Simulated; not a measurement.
# ClH3S2Si: single point in a Gaussian basis, by script

A script is to give a single point in a Gaussian basis; the system is ClH3S2Si.

All numbers are computed with an electronic-structure code, driven from Python. Level of theory: PBE/cc-pVTZ.

**1. The structure**

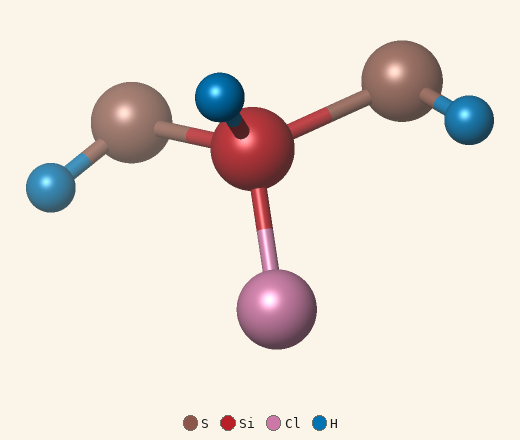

The starting structure, viewed from a chosen angle; sulfur brown, silicon red, chlorine pink, hydrogen blue.

The script holds or builds the structure itself.

**2. The script**

Input file run_energy.py:

```python
import json

import dft as az
from ase import Atoms

atoms = Atoms(["S", "Si", "S", "Cl", "H", "H", "H"], positions=[
    (-0.6991, 1.2526, -1.4159),
    (-0.0123, 0.0734, 0.1538),
    (1.8718, -0.7016, -0.3827),
    (-1.2286, -1.4624, 0.4651),
    (-1.9771, 1.4442, -0.9427),
    (0.0797, 0.874, 1.4091),
    (2.0269, -1.5481, 0.6677),
])
system = az.Crystal.molecule_from_ase(atoms)

setup = (
    system.calculation()
    .basis(gaussian="cc-pVTZ")
    .functional("pbe")
)
print(setup.to_yaml())
trace = []
out = setup.session().plan().execute(on_event=trace.append)
report = out.report
for event in trace:
    if event["event"] == "mean_field_evaluation" and event["data"]["evaluation"] <= 25:
        print("pass {evaluation:3d}  E = {energy_ev:.6f} eV  gradient {gradient_ev:.1e}".format(**event["data"]))

print("reference energy %16.6f eV" % report["reference_energy_ev"])
print("total energy     %16.6f eV" % report["free_energy_ev"])
print("occupied orbitals outside the frozen core (up, down):", report["n_occupied"], " frozen:", report["n_frozen"], " virtual:", report["n_virtual"])
with open("clh3s2si.json", "w") as handle:
    json.dump({k: report[k] for k in ("free_energy_ev", "reference_energy_ev", "n_occupied", "n_virtual")}, handle, indent=1)
```

**3. Launch**

On the command line:

```
$ python run_energy.py
```

The log of the run:

```text
crystal:
  periodic: [false, false, false]
  atoms:
    - { symbol: S, position_ang: [-0.6991, 1.2526, -1.4159] }
    - { symbol: Si, position_ang: [-0.0123, 0.0734, 0.1538] }
    - { symbol: S, position_ang: [1.8718, -0.7016, -0.3827] }
    - { symbol: Cl, position_ang: [-1.2286, -1.4624, 0.4651] }
    - { symbol: H, position_ang: [-1.9771, 1.4442, -0.9427] }
    - { symbol: H, position_ang: [0.0797, 0.874, 1.4091] }
    - { symbol: H, position_ang: [2.0269, -1.5481, 0.6677] }
basis:
  gaussian:
    orbitals: cc-pVTZ
hamiltonian:
  xc: pbe

pass   1  E = -42104.488030 eV  gradient 2.3e+01
pass   2  E = -42104.483283 eV  gradient 2.5e+01
pass   3  E = -42106.016272 eV  gradient 4.9e+00
pass   4  E = -42106.071587 eV  gradient 2.1e+00
pass   5  E = -42106.082972 eV  gradient 3.5e-01
pass   6  E = -42106.083273 eV  gradient 1.2e-01
pass   7  E = -42106.083642 eV  gradient 1.2e-01
pass   8  E = -42106.083685 eV  gradient 2.4e-02
pass   9  E = -42106.023815 eV  gradient 1.7e-01
pass  10  E = -42106.023841 eV  gradient 3.5e-02
pass  11  E = -42106.023843 eV  gradient 1.8e-02
pass  12  E = -42106.023844 eV  gradient 5.4e-03
pass  13  E = -42106.023844 eV  gradient 8.0e-04
pass  14  E = -42106.023844 eV  gradient 3.3e-04
pass  15  E = -42106.023844 eV  gradient 5.5e-05
pass  16  E = -42106.023844 eV  gradient 5.9e-05
reference energy    -42106.023881 eV
total energy        -42106.023881 eV
occupied orbitals outside the frozen core (up, down): [33, 33]  frozen: 0  virtual: [145, 145]
```

Run time: 6.1 s. Hardware: 1 thread of Arm Neoverse V1, shared host; peak memory 0.3 GiB.

clh3s2si.json, as written:

```json
{
 "free_energy_ev": -42106.02388071449,
 "reference_energy_ev": -42106.02388071449,
 "n_occupied": [
  33,
  33
 ],
 "n_virtual": [
  145,
  145
 ]
}
```

**4. What the engine kept of the run**

From the engine's report, whether the script printed it or not:

```csv
item,value
SCF cycles in all,16
orbitals,178
total energy (eV),-42106.02388
```

**5. The command-line twin**

Run from a file, the same calculation prints its log.

Input file input.yaml:

```yaml
crystal:
  periodic: [false, false, false]
  atoms:
    - { symbol: S, position_ang: [-0.6991, 1.2526, -1.4159] }
    - { symbol: Si, position_ang: [-0.0123, 0.0734, 0.1538] }
    - { symbol: S, position_ang: [1.8718, -0.7016, -0.3827] }
    - { symbol: Cl, position_ang: [-1.2286, -1.4624, 0.4651] }
    - { symbol: H, position_ang: [-1.9771, 1.4442, -0.9427] }
    - { symbol: H, position_ang: [0.0797, 0.874, 1.4091] }
    - { symbol: H, position_ang: [2.0269, -1.5481, 0.6677] }
basis:
  gaussian: { orbitals: cc-pVTZ }
hamiltonian:
  xc: pbe
```

On the command line:

```
$ dft run input.yaml --threads 1 --pin off --max-ram 4096MiB --backend cpu --events-out ev --progress --plain --runs-dir out
```

The log of the run:

```text
Warning: RAYON_NUM_THREADS=1 ignored (pool sized by the plan → 1); use --threads N
Engine: dft, aarch64-unknown-linux-gnu
Functional definition: PBE
  parameter kappa = 0.804
  parameter beta = 0.06672455060314922
  exchange = pbe_x(kappa = kappa, mu = beta*pi^2/3)
  correlation = pbe_c(beta = beta)
1264 factors; their error is unknown
mean field evaluation 1: about -42104.4880 eV, gradient 2.3e1 eV
mean field evaluation 2: about -42104.4833 eV, gradient 2.5e1 eV
mean field evaluation 4: about -42106.0716 eV, gradient 2.1e0 eV
mean field evaluation 8: about -42106.0837 eV, gradient 2.4e-2 eV
mean field evaluation 16: about -42106.0238 eV, gradient 5.9e-5 eV
mean field -42106.02384364 eV, -1547.3678357656 hartree, gradient 5.9e-5 eV, S^2 0.000000; 0 other end points of the search recorded, 0 dependent functions left out
reference -42106.02388071 eV, -1547.3678371282 hartree; 33, 33 occupied and 145, 145 virtual orbitals, 1264 factors
Total energy: -42106.02388071 eV, -1547.3678371282 hartree
```

Run time: 5.5 s. Hardware: 1 thread of Arm Neoverse V1, shared host; peak memory 0.22 GiB.

Script and command line differ by 0.000 meV in the energy.

**6. Results**

| quantity | value |
| --- | --- |
| total energy | -42106.0239 eV |

What this shows: The run converged in 16 cycles with 178 orbitals. The geometry is a force-field or estimated start, not a minimum of this method, and the basis set is short of its limit. Early passes use coarser integrals and grids, so their energies can't be compared with the last.
